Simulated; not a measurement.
# Pair distribution of Na₂Ca₂Mg₆Al₆Fe₂Si₁₅O₅₀ glass

A Na₂Ca₂Mg₆Al₆Fe₂Si₁₅O₅₀ glass at 2.81 g/cm³. 83 atoms were melted at 3000 K with Guillot and Sator's pair potential (2007) with the boron terms of Wang and co-workers (2018) and cooled to 300 K at 10 K/ps; the structure is a snapshot at 300 K. g(r) compares the number of pairs at each distance with that of a uniform spread of atoms; distances are smeared by 0.09 Å. Other pairs aren't drawn.

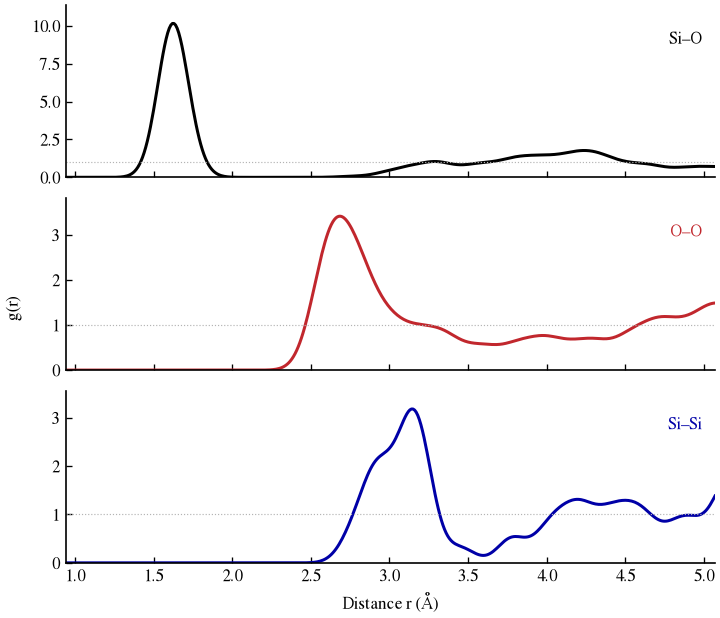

The Si–O bonds average 1.64 Å, with a spread of 0.04 Å, and no Si–O pair lies between 1.78 and 2.77 Å, so neighbours can be counted without a choice of cutoff: every Si atom has four. The first O–O peak is at 2.68 Å, 1.63 times the bond length; in a regular tetrahedron the edge is 1.63 times the distance from the centre to a corner. Beyond 5.1 Å, half the width of the box, the cell's own copies would show.

Values given without a source come from calculations.

Cost of the run (SCF and DOS, PBE, spin-polarised, Na2Ca2Mg6Al6Fe2Si15O50, 83 atoms, k-mesh 1×1×1, cutoff 420 eV): 44 s of wall time on 4 threads of Intel Xeon 6975P-C (Granite Rapids), shared host.
